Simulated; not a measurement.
# Local environments in liquid MgCl2 from DFT dynamics (102 atoms)

Density of this cell: 1.64 g/cm³. The cell holds 102 atoms: 34 Mg and 68 Cl. Cell: a = 14.843 Å, b = 14.843 Å, c = 14.843 Å, α = 90.0°, β = 90.0°, γ = 90.0°. The starting structure: 102 atoms (34 Mg, 68 Cl) packed at random in a cube at 1.64 g/cm³ and pushed apart as soft spheres, cations and anions kept from their own kind; a start for melting by ab initio MD, not an equilibrated structure. The density is the measured one of the melt at 1100 K (1.6438 g/cm³).

Method: Kohn-Sham DFT, PBE+D3(BJ), PAW (set soft_2), plane waves (cutoff 420 eV, Γ point, fermi-dirac smearing of 0.095 eV), at the last frame of 4480 fs of DFT dynamics near 1080 K.

The whole cell was solved; only parts of it are printed.

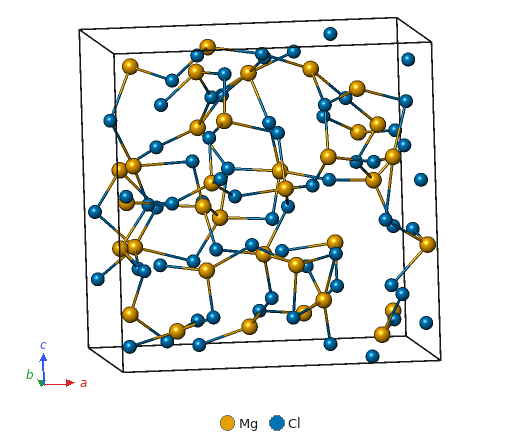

The whole cell (magnesium orange, chlorine blue). Bonds to atoms that aren't drawn are left out. Some periodic images of atoms are drawn too.

The surroundings of Mg31, which has 6 bonded neighbours where the commonest count for Mg is 4, nearest first, numbered as they follow in the input and with coordinates relative to it.

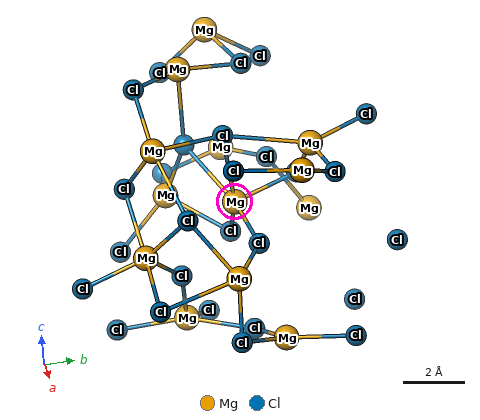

The atoms of the table, within 6.3 Å (arrows a, b, c point along x, y, z); some may hide others; the central atom is ringed.

```
 atom      x      y      z  distance (Å)  bonds  intrinsic-atomic-orbital charge (e)     Fx     Fy  Fz (eV/Å)
 Mg31   0.00   0.00   0.00          0.00      6                                 1.51  -0.60  -0.69       0.12
 Cl93  -0.44   2.18   0.58          2.30      2                                -0.75  -0.13   0.19      -0.14
 Cl46   2.37   0.41  -0.53          2.46      2                                -0.77  -0.25   0.83      -0.24
 Cl71  -1.74   0.00  -1.83          2.52      2                                -0.76   0.03  -0.66       0.02
 Cl86  -2.07  -1.28   1.33          2.77      3                                -0.75   0.18  -0.34      -0.71
 Cl68   0.79  -0.33   2.79          2.92      4                                -0.77   0.53   0.62      -0.39
 Cl81   0.76  -2.03  -2.07          3.00      3                                -0.77   0.98  -0.78       1.77
 Mg32   1.11   2.51   2.27          3.56      4                                 1.54  -0.53  -1.40      -0.21
 Mg33  -2.94  -1.91  -0.79          3.59      4                                 1.52  -0.15   0.53      -0.04
 Cl82   0.55  -3.69   1.20          3.92      2                                -0.78   0.75  -0.07      -0.55
 Mg34   2.39  -3.38  -0.53          4.17      5                                 1.50  -0.54  -0.02       0.27
 Cl36   3.60  -2.05   1.17          4.30      3                                -0.74  -0.06  -0.29      -0.36
 Cl98   0.82   0.23  -4.26          4.34      2                                -0.75   0.50   0.34      -0.40
 Cl41  -4.12   1.67  -0.40          4.46      2                                -0.75  -0.50   0.36      -0.61
 Mg22  -0.31  -1.84  -4.07          4.48      4                                 1.55  -0.51   0.42      -0.38
 Mg13   1.85  -2.81   3.03          4.53      5                                 1.53  -1.39   0.90      -0.42
  Mg9   4.42  -0.60  -0.77          4.53      5                                 1.51   0.88  -0.44       1.29
 Cl92  -2.32   0.84   3.88          4.60      2                                -0.76   0.05   0.03       0.18
 Mg21  -1.64  -1.35   4.26          4.76      6                                 1.51   1.35   0.37       0.04
Cl100   3.29   2.98   2.11          4.92      2                                -0.76   0.24  -0.15      -0.13
  Mg2   3.14   0.97  -3.68          4.93      4                                 1.52  -0.49  -0.18      -0.35
 Cl70   0.26   4.54   2.66          5.27      2                                -0.76   0.44   0.97       0.40
 Cl94  -0.10  -3.05   4.43          5.38      2                                -0.77   0.54  -0.60       0.00
 Cl74  -3.08  -3.53  -2.68          5.39      2                                -0.74   0.25   0.03       1.03
 Cl79   0.22   3.68  -3.94          5.40      1                                -0.80   0.69   0.69      -0.44
 Cl49   2.11   5.01  -1.15          5.56      2                                -0.77   0.09   0.83       1.32
 Cl72   4.67  -0.69  -2.96          5.57      2                                -0.75   0.08   0.00      -0.10
 Cl51  -5.40  -1.65  -1.10          5.75      3                                -0.76   0.80  -0.97      -0.26
Cl102  -2.81  -0.78  -5.05          5.83      3                                -0.74  -0.02  -0.21       0.74
 Cl58  -0.52  -4.15  -4.29          5.99      2                                -0.78   0.34  -0.31      -0.66
 Cl85  -5.09   1.84   2.80          6.10      2                                -0.77  -0.26  -0.09      -0.03
  Mg8  -4.61   3.00  -2.65          6.10      4                                 1.54  -0.66  -1.10       0.72
 Cl64  -5.40  -1.49   2.52          6.14      2                                -0.78   0.33  -0.01       0.47
 Mg16   5.03   1.68   3.11          6.15      4                                 1.54   0.28  -0.39      -1.25
 Cl44   2.31  -5.54  -1.38          6.15      2                                -0.76  -0.02  -0.55      -0.12
 Mg18  -6.11   0.43  -0.76          6.17      4                                 1.52   0.36   1.05      -0.66
 Mg17  -4.52  -0.01   4.26          6.21      5                                 1.52  -0.01  -0.40      -0.52
 Cl42   5.11  -3.37  -1.29          6.25      3                                -0.75   0.18  -0.04       0.39
 Cl67   5.20  -0.61   3.46          6.27      2                                -0.79  -0.20   0.40       0.05
 Cl90   4.33   3.13  -3.38          6.33      2                                -0.75  -0.41  -0.28       0.39
```

The column of bonds counts only the pairs Cl-Mg within 3.23 Å; other neighbours, such as metal atoms beside each other in a compound, aren't counted, and periodic images can show an atom twice.

Local excerpt of 30 atoms (numbers count through the whole input) about Cl37, which bears the longest force; x, y, z are measured from there.

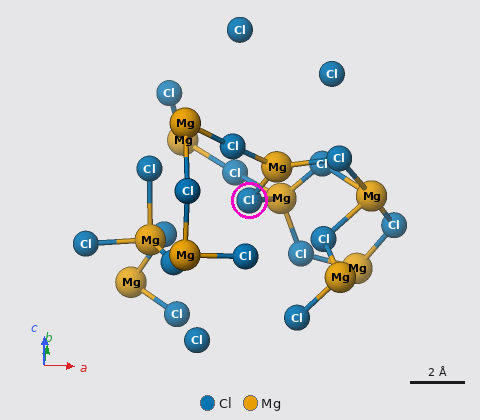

The atoms of the table, within 6.4 Å (arrows a, b, c point along x, y, z); some may hide others; the central atom is ringed.

| atom | x | y | z | distance (Å) | bonds | intrinsic-atomic-orbital charge (e) | Fx | Fy | Fz (eV/Å) |
| --- | --- | --- | --- | --- | --- | --- | --- | --- | --- |
| Cl37 | 0.00 | 0.00 | 0.00 | 0.00 | 2 | -0.77 | -2.19 | 0.85 | -3.18 |
| Mg25 | 1.03 | -0.31 | 1.73 | 2.04 | 4 | 1.57 | 2.10 | -0.45 | 3.04 |
| Mg15 | 1.00 | 2.06 | -1.05 | 2.52 | 4 | 1.54 | -1.95 | 0.38 | -0.71 |
| Cl70 | 2.90 | -0.95 | -0.87 | 3.17 | 2 | -0.76 | 0.44 | 0.97 | 0.40 |
| Cl87 | 2.50 | 2.19 | 0.51 | 3.36 | 3 | -0.76 | 1.42 | 0.36 | 1.20 |
| Cl80 | -0.55 | -1.35 | 3.10 | 3.42 | 2 | -0.78 | -0.27 | -0.34 | 0.54 |
| Cl91 | -3.20 | 0.44 | -2.00 | 3.79 | 2 | -0.76 | -0.62 | 0.16 | 0.27 |
| Cl54 | -0.89 | 3.77 | -1.09 | 4.02 | 2 | -0.80 | 0.47 | -0.32 | 0.09 |
| Mg10 | -3.52 | -1.71 | -0.98 | 4.03 | 4 | 1.53 | -0.57 | 1.06 | 0.85 |
| Cl48 | 1.83 | 1.76 | -3.19 | 4.08 | 2 | -0.75 | -1.39 | -0.09 | 0.46 |
| Cl47 | -3.70 | -0.79 | 1.55 | 4.09 | 2 | -0.77 | -1.03 | -0.48 | -0.23 |
| Cl66 | 3.37 | -0.48 | 2.39 | 4.16 | 3 | -0.74 | 0.07 | -0.16 | -0.06 |
| Cl85 | -2.46 | -3.65 | -0.73 | 4.46 | 2 | -0.77 | -0.26 | -0.09 | -0.03 |
| Mg1 | 4.51 | 0.73 | 0.14 | 4.57 | 5 | 1.53 | -0.32 | -0.13 | 0.60 |
| Cl92 | 0.32 | -4.65 | 0.35 | 4.68 | 2 | -0.76 | 0.05 | 0.03 | 0.18 |
| Cl93 | 2.19 | -3.32 | -2.95 | 4.95 | 2 | -0.75 | -0.13 | 0.19 | -0.14 |
| Mg32 | 3.75 | -2.99 | -1.26 | 4.96 | 4 | 1.54 | -0.53 | -1.40 | -0.21 |
| Cl35 | -2.53 | -0.74 | -4.71 | 5.40 | 2 | -0.77 | 0.67 | -0.85 | -0.71 |
| Mg28 | -2.26 | -2.42 | 4.60 | 5.67 | 4 | 1.57 | -0.72 | -0.57 | -1.52 |
| Cl41 | -1.48 | -3.82 | -3.93 | 5.68 | 2 | -0.75 | -0.50 | 0.36 | -0.61 |
| Cl96 | 2.79 | 2.06 | 4.51 | 5.69 | 2 | -0.76 | 0.03 | -0.38 | 0.87 |
| Mg3 | 3.92 | 1.95 | -3.78 | 5.79 | 5 | 1.52 | 1.33 | -0.26 | -0.77 |
| Mg17 | -1.88 | -5.50 | 0.73 | 5.86 | 5 | 1.52 | -0.01 | -0.40 | -0.52 |
| Cl63 | 5.28 | 1.93 | -1.78 | 5.90 | 3 | -0.74 | -0.49 | -0.08 | -0.42 |
| Cl75 | -1.90 | -4.81 | 3.10 | 6.03 | 3 | -0.74 | -0.37 | 0.24 | 0.34 |
| Mg7 | -3.01 | 5.22 | -0.71 | 6.07 | 5 | 1.54 | 0.68 | 0.36 | 1.23 |
| Mg11 | -4.39 | 0.44 | -4.17 | 6.07 | 4 | 1.53 | 0.20 | 0.66 | -0.40 |
| Cl43 | -3.51 | 4.70 | 1.60 | 6.08 | 2 | -0.80 | 0.81 | 0.06 | -0.19 |
| Cl77 | -5.91 | -1.90 | -1.24 | 6.33 | 2 | -0.77 | 0.86 | -0.25 | -0.11 |
| Cl101 | -0.75 | 2.64 | 5.79 | 6.41 | 1 | -0.81 | -0.33 | -0.01 | 0.05 |

The column of bonds counts only the pairs Cl-Mg within 3.23 Å; other neighbours, such as metal atoms beside each other in a compound, aren't counted, and periodic images can show an atom twice.

A closer look about Cl101, whose charge lies farthest from its element's mean: 35 atoms, nearest first, numbered in the order of the input, with positions taken from that point.

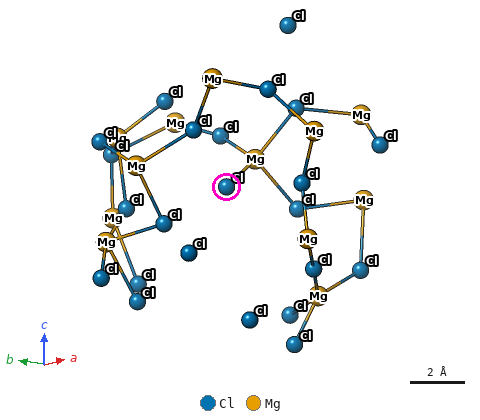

The atoms of the table, within 6.5 Å (arrows a, b, c point along x, y, z); some may hide others; the central atom is ringed.

| atom | x | y | z | distance (Å) | bonds | intrinsic-atomic-orbital charge (e) | Fx | Fy | Fz (eV/Å) |
| --- | --- | --- | --- | --- | --- | --- | --- | --- | --- |
| Cl101 | 0.00 | 0.00 | 0.00 | 0.00 | 1 | -0.81 | -0.33 | -0.01 | 0.05 |
| Mg27 | 2.04 | 0.25 | 0.73 | 2.18 | 4 | 1.53 | 1.15 | -0.11 | -0.12 |
| Cl69 | -3.05 | 0.57 | -1.03 | 3.27 | 2 | -0.74 | -0.69 | 0.83 | 1.13 |
| Cl96 | 3.54 | -0.58 | -1.28 | 3.81 | 2 | -0.76 | 0.03 | -0.38 | 0.87 |
| Cl58 | 2.87 | 2.56 | 1.23 | 4.04 | 2 | -0.78 | 0.34 | -0.31 | -0.66 |
| Cl62 | 2.90 | -1.02 | 2.69 | 4.08 | 3 | -0.77 | 0.46 | 0.10 | -0.45 |
| Cl39 | -1.34 | 3.71 | -1.06 | 4.08 | 3 | -0.74 | -0.20 | 0.26 | 0.34 |
| Cl74 | 0.31 | 3.18 | 2.84 | 4.28 | 2 | -0.74 | 0.25 | 0.03 | 1.03 |
| Cl60 | -3.20 | -0.95 | 2.73 | 4.31 | 2 | -0.77 | -0.73 | 0.80 | 0.05 |
| Mg24 | -4.06 | 1.10 | 1.26 | 4.39 | 4 | 1.50 | 0.33 | -0.78 | -0.50 |
| Cl84 | -0.87 | -4.28 | 0.75 | 4.43 | 2 | -0.75 | 0.78 | 0.60 | 0.96 |
| Mg23 | -1.16 | 4.28 | 1.54 | 4.70 | 5 | 1.53 | -0.22 | 0.31 | -0.88 |
| Cl80 | 0.19 | -3.99 | -2.69 | 4.82 | 2 | -0.78 | -0.27 | -0.34 | 0.54 |
| Mg6 | -3.57 | 2.92 | -1.91 | 4.99 | 5 | 1.51 | 0.37 | -0.72 | -1.06 |
| Cl38 | -3.32 | 3.40 | 1.80 | 5.09 | 2 | -0.76 | -0.51 | -0.50 | -0.20 |
| Mg25 | 1.78 | -2.95 | -4.06 | 5.33 | 4 | 1.57 | 2.10 | -0.45 | 3.04 |
| Mg28 | -1.51 | -5.06 | -1.19 | 5.41 | 4 | 1.57 | -0.72 | -0.57 | -1.52 |
| Cl43 | -2.76 | 2.06 | -4.19 | 5.43 | 2 | -0.80 | 0.81 | 0.06 | -0.19 |
| Cl35 | -1.78 | -3.38 | 4.34 | 5.79 | 2 | -0.77 | 0.67 | -0.85 | -0.71 |
| Mg4 | 5.19 | -2.42 | -0.97 | 5.81 | 5 | 1.49 | 0.34 | 0.72 | -0.53 |
| Mg14 | 0.19 | 5.56 | -1.84 | 5.86 | 5 | 1.51 | 0.71 | -0.41 | -0.79 |
| Cl95 | 0.01 | 4.21 | -4.17 | 5.92 | 3 | -0.75 | -0.96 | 0.45 | 0.40 |
| Mg22 | 3.07 | 4.87 | 1.45 | 5.93 | 4 | 1.55 | -0.51 | 0.42 | -0.38 |
| Cl57 | -5.25 | -2.35 | -1.50 | 5.94 | 2 | -0.75 | 0.37 | 0.01 | -0.38 |
| Cl79 | 3.61 | -4.45 | 1.58 | 5.94 | 1 | -0.80 | 0.69 | 0.69 | -0.44 |
| Mg19 | 4.85 | -2.58 | 2.33 | 5.96 | 4 | 1.49 | -0.64 | -0.04 | -1.02 |
| Cl102 | 0.57 | 5.93 | 0.47 | 5.98 | 3 | -0.74 | -0.02 | -0.21 | 0.74 |
| Mg8 | -1.22 | -5.13 | 2.87 | 6.01 | 4 | 1.54 | -0.66 | -1.10 | 0.72 |
| Cl66 | 4.12 | -3.12 | -3.40 | 6.19 | 3 | -0.74 | 0.07 | -0.16 | -0.06 |
| Cl47 | -2.95 | -3.43 | -4.24 | 6.20 | 2 | -0.77 | -1.03 | -0.48 | -0.23 |
| Cl87 | 3.25 | -0.45 | -5.28 | 6.22 | 3 | -0.76 | 1.42 | 0.36 | 1.20 |
| Cl88 | -5.47 | 1.65 | -2.87 | 6.39 | 3 | -0.76 | -0.70 | 0.61 | -0.05 |
| Cl37 | 0.75 | -2.64 | -5.79 | 6.41 | 2 | -0.77 | -2.19 | 0.85 | -3.18 |
| Cl48 | 2.58 | -0.88 | 5.86 | 6.46 | 2 | -0.75 | -1.39 | -0.09 | 0.46 |
| Mg11 | -3.64 | -2.20 | 4.88 | 6.47 | 4 | 1.53 | 0.20 | 0.66 | -0.40 |

The column of bonds counts only the pairs Cl-Mg within 3.23 Å; other neighbours, such as metal atoms beside each other in a compound, aren't counted, and periodic images can show an atom twice.

The surroundings of Cl70, picked at random, nearest first, numbered as they follow in the input and with coordinates relative to it.

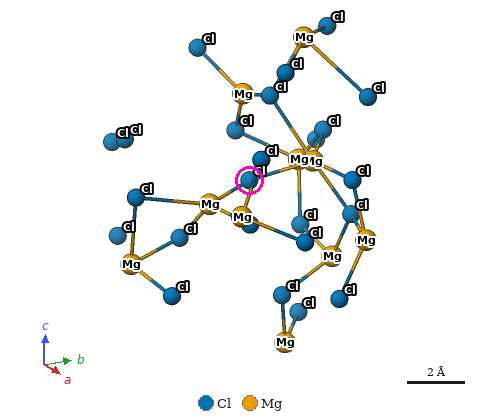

The atoms of the table, within 6.2 Å (arrows a, b, c point along x, y, z); some may hide others; the central atom is ringed.

| atom | x | y | z | distance (Å) | bonds | intrinsic-atomic-orbital charge (e) | Fx | Fy | Fz (eV/Å) |
| --- | --- | --- | --- | --- | --- | --- | --- | --- | --- |
| Cl70 | 0.00 | 0.00 | 0.00 | 0.00 | 2 | -0.76 | 0.44 | 0.97 | 0.40 |
| Mg32 | 0.85 | -2.03 | -0.39 | 2.24 | 4 | 1.54 | -0.53 | -1.40 | -0.21 |
| Mg1 | 1.61 | 1.68 | 1.00 | 2.53 | 5 | 1.53 | -0.32 | -0.13 | 0.60 |
| Cl37 | -2.90 | 0.95 | 0.87 | 3.17 | 2 | -0.77 | -2.19 | 0.85 | -3.18 |
| Cl93 | -0.71 | -2.37 | -2.08 | 3.23 | 2 | -0.75 | -0.13 | 0.19 | -0.14 |
| Mg25 | -1.87 | 0.64 | 2.60 | 3.27 | 4 | 1.57 | 2.10 | -0.45 | 3.04 |
| Cl66 | 0.47 | 0.47 | 3.26 | 3.32 | 3 | -0.74 | 0.07 | -0.16 | -0.06 |
| Cl100 | 3.03 | -1.56 | -0.55 | 3.45 | 2 | -0.76 | 0.24 | -0.15 | -0.13 |
| Cl87 | -0.40 | 3.14 | 1.38 | 3.45 | 3 | -0.76 | 1.42 | 0.36 | 1.20 |
| Mg15 | -1.90 | 3.01 | -0.18 | 3.56 | 4 | 1.54 | -1.95 | 0.38 | -0.71 |
| Cl48 | -1.06 | 2.71 | -2.33 | 3.73 | 2 | -0.75 | -1.39 | -0.09 | 0.46 |
| Cl63 | 2.38 | 2.88 | -0.91 | 3.85 | 3 | -0.74 | -0.49 | -0.08 | -0.42 |
| Mg3 | 1.02 | 2.91 | -2.91 | 4.24 | 5 | 1.52 | 1.33 | -0.26 | -0.77 |
| Cl49 | 1.85 | 0.47 | -3.81 | 4.26 | 2 | -0.77 | 0.09 | 0.83 | 1.32 |
| Cl92 | -2.58 | -3.70 | 1.22 | 4.67 | 2 | -0.76 | 0.05 | 0.03 | 0.18 |
| Cl40 | 4.39 | 1.79 | 1.12 | 4.87 | 3 | -0.75 | 0.01 | -1.01 | 1.19 |
| Cl68 | 0.53 | -4.87 | 0.12 | 4.90 | 4 | -0.77 | 0.53 | 0.62 | -0.39 |
| Mg31 | -0.26 | -4.54 | -2.66 | 5.27 | 6 | 1.51 | -0.60 | -0.69 | 0.12 |
| Cl80 | -3.45 | -0.39 | 3.97 | 5.28 | 2 | -0.78 | -0.27 | -0.34 | 0.54 |
| Mg12 | 4.86 | 2.16 | -1.04 | 5.42 | 4 | 1.53 | -0.15 | 0.47 | -0.43 |
| Mg16 | 4.77 | -2.86 | 0.44 | 5.58 | 4 | 1.54 | 0.28 | -0.39 | -1.25 |
| Cl46 | 2.11 | -4.13 | -3.19 | 5.63 | 2 | -0.77 | -0.25 | 0.83 | -0.24 |
| Cl78 | 3.13 | 2.99 | 3.70 | 5.69 | 2 | -0.80 | -0.77 | -0.32 | 0.37 |
| Cl56 | 4.78 | -2.15 | 2.50 | 5.81 | 2 | -0.76 | 0.13 | 0.76 | 2.04 |
| Cl85 | -5.36 | -2.70 | 0.14 | 6.00 | 2 | -0.77 | -0.26 | -0.09 | -0.03 |
| Mg4 | 1.55 | 1.17 | 5.69 | 6.01 | 5 | 1.49 | 0.34 | 0.72 | -0.53 |
| Mg19 | 1.20 | 1.02 | -5.85 | 6.06 | 4 | 1.49 | -0.64 | -0.04 | -1.02 |
| Cl54 | -3.79 | 4.72 | -0.22 | 6.06 | 2 | -0.80 | 0.47 | -0.32 | 0.09 |
| Cl41 | -4.38 | -2.87 | -3.06 | 6.07 | 2 | -0.75 | -0.50 | 0.36 | -0.61 |
| Cl83 | 3.31 | -0.48 | 5.10 | 6.09 | 3 | -0.77 | -0.21 | -0.53 | 0.37 |
| Cl77 | 6.03 | -0.94 | -0.37 | 6.12 | 2 | -0.77 | 0.86 | -0.25 | -0.11 |
| Cl62 | -0.75 | 2.58 | -5.50 | 6.12 | 3 | -0.77 | 0.46 | 0.10 | -0.45 |
| Cl52 | 5.28 | 0.93 | -2.97 | 6.13 | 2 | -0.72 | 0.13 | 0.29 | -0.21 |
| Cl96 | -0.11 | 3.01 | 5.38 | 6.17 | 2 | -0.76 | 0.03 | -0.38 | 0.87 |

The column of bonds counts only the pairs Cl-Mg within 3.23 Å; other neighbours, such as metal atoms beside each other in a compound, aren't counted, and periodic images can show an atom twice.

Neighbours are counted within 3.23 Å (Cl-Mg), the cutoffs taken from the dynamics.

Length of the force by element and coordination:

```
element  coordination  atoms  mean length of the force (eV/Å)  spread  least   most
     Cl           all     68                            0.952   0.586  0.124   3.95
     Cl             1      2                            0.701   0.367  0.334   1.07
     Cl             2     48                            0.986   0.612  0.124   3.95
     Cl             3     17                            0.886   0.536  0.187   2.17
     Cl             4      1                            0.902       0  0.902  0.902
     Mg           all     34                             1.20   0.605  0.341   3.72
     Mg             4     19                             1.23   0.741  0.341   3.72
     Mg             5     13                             1.15   0.379  0.609   1.71
     Mg             6      2                             1.16   0.241  0.923   1.40
```

Intrinsic-atomic-orbital charges by element and coordination:

| element | coordination | atoms | mean charge (e) | spread | least | most |
| --- | --- | --- | --- | --- | --- | --- |
| Cl | all | 68 | -0.762 | 0.0174 | -0.813 | -0.723 |
| Cl | 1 | 2 | -0.806 | 0.0068 | -0.813 | -0.800 |
| Cl | 2 | 48 | -0.764 | 0.0161 | -0.802 | -0.723 |
| Cl | 3 | 17 | -0.751 | 0.0095 | -0.768 | -0.737 |
| Cl | 4 | 1 | -0.772 | 0 | -0.772 | -0.772 |
| Mg | all | 34 | 1.52 | 0.0185 | 1.49 | 1.57 |
| Mg | 4 | 19 | 1.53 | 0.0198 | 1.49 | 1.57 |
| Mg | 5 | 13 | 1.52 | 0.0136 | 1.49 | 1.54 |
| Mg | 6 | 2 | 1.51 | 0.0012 | 1.51 | 1.51 |

Only the Γ point is sampled, in a cell whose shortest periodic width is 15 Å.

Run time: 2.7 s on 1 × NVIDIA GB200 with 32 threads of Arm Neoverse V2, shared host (SCF and DOS, PBE+D3(BJ), MgCl2, 102 atoms, k-mesh 1×1×1, cutoff 420 eV).

[Logs are printed without paths, hosts, clocks, repeated set-up lines and the standing remarks that a program may print on its own settings, such as how far it seeks lower states.]

[Hosts, paths, dates, database ids (printed as entryN), source tags and the programs' standing remarks are cut or masked in the printed files.]
